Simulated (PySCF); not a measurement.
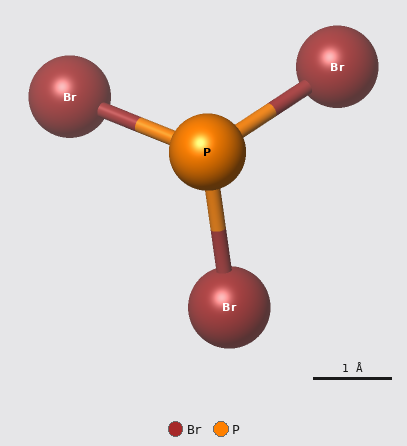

Fig. 1: The structure as given in the input (ball-and-stick view, seen on its broad side).

Geometry relaxation of PBr$_{3}$

System: PBr$_{3}$ (Phosphorus tribromide).
Method: PBE0-D3(BJ)/def2-SVP geometry optimisation, gas phase (PySCF 2.14.0).

The input:
```
{"job": {"xc": "PBE0", "basis": "def2-SVP", "d3": "d3bj", "grid": 1, "maxiter": 30, "shake": 0.01, "kind": "geom"}, "charge": 0, "multiplicity": 1}
Br     1.999810    -0.135180    -0.254420
P     -0.003290    -0.002040     0.751630
Br    -0.910140     1.765410    -0.269900
Br    -1.048390    -1.653560    -0.260320
```

The first line tells a small driver script what to run in PySCF; the rest is the geometry in Å.

Machine: 1 CPU thread, shared host.

Command:
```bash
OMP_NUM_THREADS=1 python <driver script> task.json out
```

What the program printed:
```
step   0  E = -8061.82801167  max force = 0.007130
step   1  E = -8061.82536643  max force = 0.022370
step   2  E = -8061.82823285  max force = 0.004128
step   3  E = -8061.82836798  max force = 0.001374
step   4  E = -8061.82838246  max force = 0.000523
step   5  E = -8061.82838283  max force = 0.000433
optimisation converged
```

Trajectory as extended XYZ (Å, eV, eV/Å), 6 frames, from step=0 to step=5:
```
4
Properties=species:S:1:pos:R:3:forces:R:3 step=0 energy=-219373.51405
Br    1.9998   -0.1352   -0.2544   -0.0310   0.0731   0.0700
P    -0.0033   -0.0020    0.7516    0.2866   0.2483   0.0633
Br   -0.9101    1.7654   -0.2699    0.0001   0.0452   0.0103
Br   -1.0484   -1.6536   -0.2603   -0.2558  -0.3667  -0.1436
4
Properties=species:S:1:pos:R:3:forces:R:3 step=1 energy=-219373.44207
Br   -1.2612    0.4787    1.4185   -1.0061  -0.1662   1.1503
P    -0.0690    0.6664   -0.3452    1.0771   0.2039  -0.9610
Br    1.9058   -0.0467    0.4969   -0.0576   0.0321  -0.2239
Br   -0.6952   -1.0770   -1.5994   -0.0134  -0.0698   0.0346
4
Properties=species:S:1:pos:R:3:forces:R:3 step=2 energy=-219373.52007
Br    1.4983    0.7330   -1.1142    0.1052   0.0792  -0.2122
P     0.4239   -0.2031    0.5795   -0.1757  -0.1404   0.1695
Br   -1.1948    1.3010    0.9409   -0.0175  -0.0312   0.0080
Br   -0.7140   -1.8486   -0.4403    0.0881   0.0924   0.0347
4
Properties=species:S:1:pos:R:3:forces:R:3 step=3 energy=-219373.52375
Br    1.5046    0.7265   -1.1246    0.0135   0.0357  -0.0522
P     0.4210   -0.2023    0.5865   -0.0706  -0.0416   0.0286
Br   -1.2022    1.2967    0.9456    0.0052  -0.0207  -0.0034
Br   -0.7101   -1.8385   -0.4415    0.0519   0.0267   0.0271
4
Properties=species:S:1:pos:R:3:forces:R:3 step=4 energy=-219373.52414
Br    1.5054    0.7258   -1.1269   -0.0106   0.0184  -0.0084
P     0.4185   -0.2033    0.5882   -0.0090  -0.0039  -0.0023
Br   -1.2023    1.2963    0.9462   -0.0073  -0.0098  -0.0025
Br   -0.7083   -1.8364   -0.4415    0.0269  -0.0047   0.0132
4
Properties=species:S:1:pos:R:3:forces:R:3 step=5 energy=-219373.52415
Br    1.5052    0.7261   -1.1268   -0.0120   0.0152  -0.0062
P     0.4179   -0.2037    0.5881    0.0015   0.0020  -0.0016
Br   -1.2017    1.2966    0.9460   -0.0117  -0.0090  -0.0019
Br   -0.7080   -1.8367   -0.4415    0.0223  -0.0082   0.0096
```

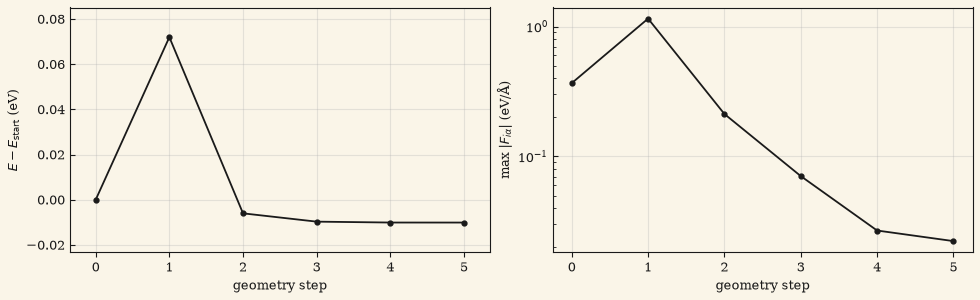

Fig. 2: Progress of the relaxation, step by step (steps are counted from 0).

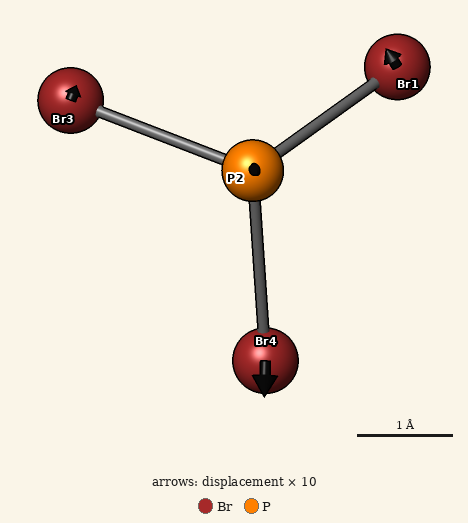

Fig. 3: The starting structure with the displacements as black arrows, magnified 10 times (ball-and-stick view, seen on its broad side). The two geometries are laid on each other by the best rigid fit. Over 5 geometry steps the energy falls by 0.010 eV. Largest force component: 0.37 eV/Å at the start, 0.022 eV/Å at the end. Br4 moves most after the best rigid fit: 0.040 Å. By element the largest moves are Br 0.040 Å, P 0.011 Å. Among the contacts that change: P2–Br4 2.201 → 2.235 Å, Br1–P2 2.246 → 2.233 Å. (Atoms are counted from 1 in the order of the input.)

Key numbers:

```json
{"quantity": "outcome", "value": "converged"}
{"quantity": "total energy", "value": "−8061.828383 hartree"}
{"quantity": "dipole moment", "value": "0.44 D"}
{"quantity": "point group", "value": "C3v"}
{"quantity": "wall time", "value": "44 s"}
{"quantity": "peak memory", "value": "0.49 GiB"}
```

Hardware: one thread of Arm Neoverse V2. The machine was shared with other jobs.
